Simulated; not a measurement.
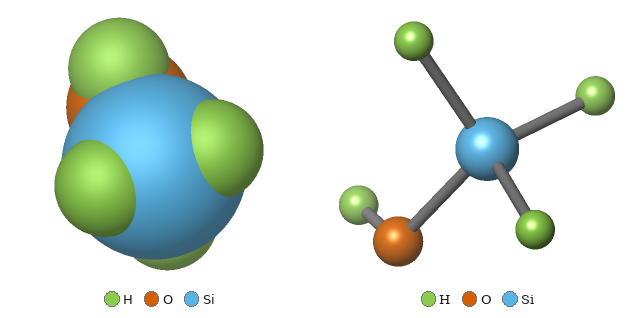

Two views of one molecule.

**Which formula does it have?**

H4OSi, 6 atoms: 4 hydrogen, 1 oxygen and 1 silicon.

**Count the bonded pairs by element.**

3 Si–H, 1 O–H, 1 O–Si. Sticks follow a distance rule.

**How many atoms are distinct by symmetry?**

5: 1 H, 1 O, 1 Si, 1 H, 2 H.

**Give the symmetry (Schoenflies symbol).**

Cs.

More results for the same structure follow; atom numbers are the same in all pictures, views and colours differ. The computed structure is the end point of a PBE0-D4/def2-TZVP optimisation.

### Electronic properties

Level of theory: RKS PBE0-D4/def2-TZVPP.

Computed properties:

- HOMO energy (Kohn–Sham orbital): −8.73 eV
- LUMO energy (Kohn–Sham orbital): 0.04 eV
- HOMO–LUMO gap: 8.77 eV

### Thermal motion

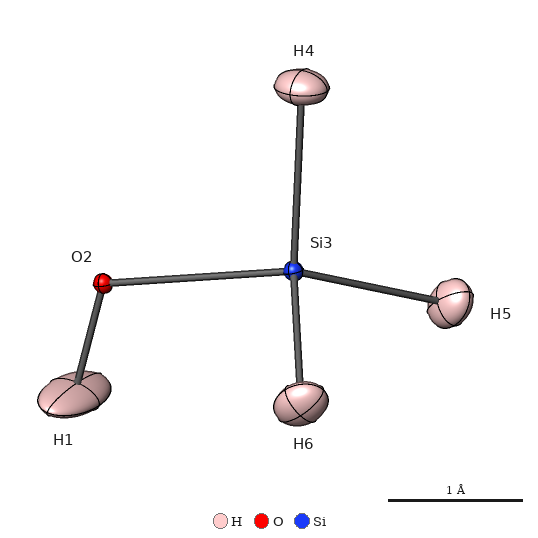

Displacement ellipsoids at the 50 % level, from the internal vibrations of the free molecule (harmonic, no overall translation or rotation; no half-axis is drawn under 0.075 Å). Vibrations computed with RKS PBE0-D4/def2-TZVP. Temperature: 100 K.

**Which atom moves most?**

H1, with U_eq = 0.0339 Å².

**Does H1 move more along its bond or across it?**

Across it: the root-mean-square amplitude is 0.065 Å along the bond and up to 0.280 Å across, since bending and torsion are softer than stretching.

List U_eq and the three principal root-mean-square amplitudes for each kind of atom.

| atom | U_eq (Å²) | rms amplitudes (Å) |
| --- | --- | --- |
| H1 | 0.0339 | 0.065, 0.138, 0.280 |
| O2 | 0.00048 | 0.012, 0.022, 0.028 |
| Si3 | 0.00016 | 0.011, 0.011, 0.016 |
| H4 | 0.0135 | 0.085, 0.120, 0.137 |
| H5, H6 | 0.0136 | 0.086, 0.116, 0.141 |

### Charges

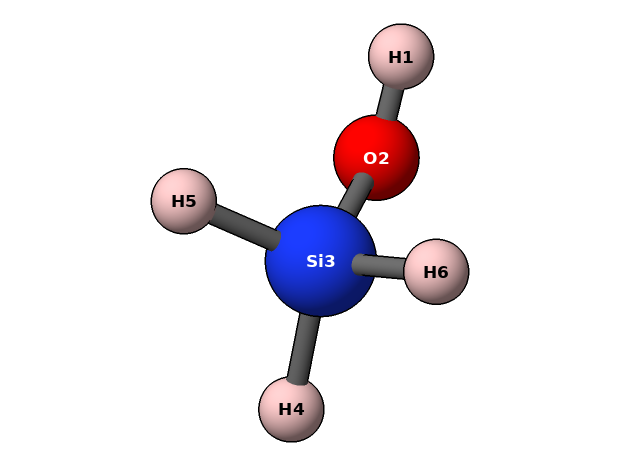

The questions are on Mulliken charges. Properties computed with RKS PBE0-D4/def2-TZVP.

List the Mulliken charges.

```csv
atom,value (e)
H1,0.32
O2,−0.53
Si3,0.33
H4,−0.03
H5,−0.05
H6,−0.05
```

Mulliken values depend strongly on the basis set and can even reverse the polarity of a bond.

Wall times with 6 atoms in the input: PBE0-D4/def2-TZVPP, 0.4 s; PBE0-D4/def2-TZVP relaxation, 1.9 s; PBE0-D4/def2-TZVP vibrational analysis, 8 s. They ran on 8 threads of Arm Neoverse V1. Launch command: `dft run in.yaml --threads 8 --pin off --events-out ev --progress --plain --max-ram 19148MiB`. Each time covers all that its run computed. The hosts were shared, so the times are rough. The program was a development build.
